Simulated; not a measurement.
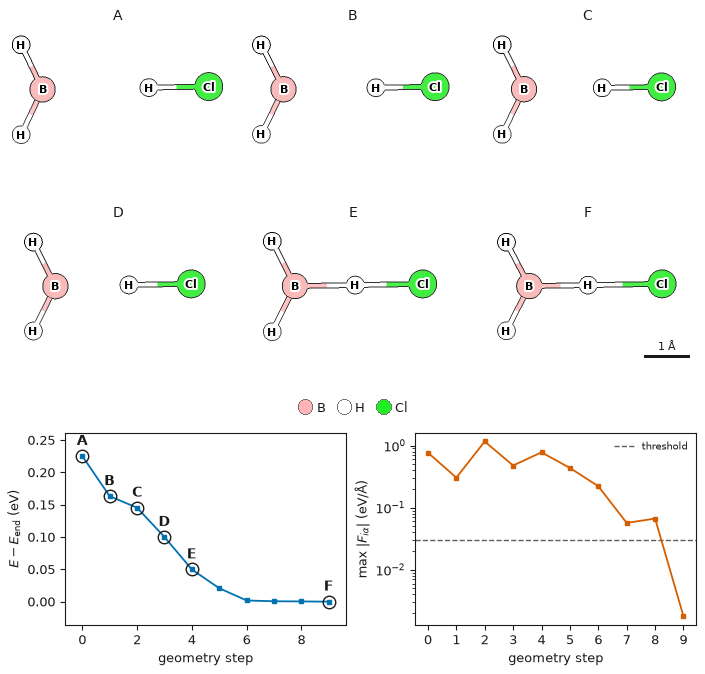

Frames of a relaxation of BH₃Cl (multiplicity 2), marked on the history of the run. Style: ball-and-stick. Shown at a tilt.

The run was meant to prepare an end point of a later path (reaction) calculation, from a guessed geometry; whether the relaxed structure still is that end point isn't judged here.

Theory: UKS r2SCAN-D4/cc-pVDZ. (collinear spin; force threshold 0.03 eV/Å; at most 50 steps)

> Describe the path.

The largest move after the best rigid fit is that of an H atom, 0.69 Å. Largest moves by element: H 0.69 Å, B 0.38 Å, Cl 0.37 Å. Some distances before and after: B–H 2.383 → 1.318 Å, Cl–H 1.344 → 1.660 Å. New bonds form, among them: B–H (2.38 → 1.32 Å). Among the angles between lasting bonds that change: H–B–H 132.8° → 129.4°. After 9 geometry steps the energy has fallen by 0.225 eV. Largest force component: 0.77 eV/Å at the start, 0.0018 eV/Å at the end. From step 0 to 1: the Cl atom moves most (0.19 Å), energy −0.062 eV. From step 1 to 2: H and Cl atoms move most (0.19 Å), energy −0.018 eV. From step 2 to 3: an H atom moves most (0.07 Å), energy −0.045 eV. From step 3 to 4: an H atom moves most (0.20 Å), energy −0.050 eV. From step 4 to 9: the Cl atom moves most (0.10 Å), energy −0.050 eV.

```tsv
step	E − E(0), eV	largest force component, eV/Å
0	0.0000	0.7717
1	-0.0621	0.3048
2	-0.0800	1.1670
3	-0.1253	0.4787
4	-0.1755	0.7801
5	-0.2045	0.4375
6	-0.2235	0.2221
7	-0.2246	0.0568
8	-0.2249	0.0668
9	-0.2253	0.0018
```

Limits of the set-up: the start holds two separate molecules, 2.4 Å apart at their closest, whose relative position is a soft coordinate.

Cost: the r2SCAN-D4/cc-pVDZ relaxation behind this (5 atoms in its input) took 9.8 s of wall time on one thread of AMD EPYC 9R45 (Zen 5), with a peak memory of 0.16 GiB. Launch command: `dft run input.yaml --threads 1 --pin off --max-ram 2048MiB --backend cpu --events-out ev --progress --plain --runs-dir out`. The host was shared, so the time is rough. The program was a development build.
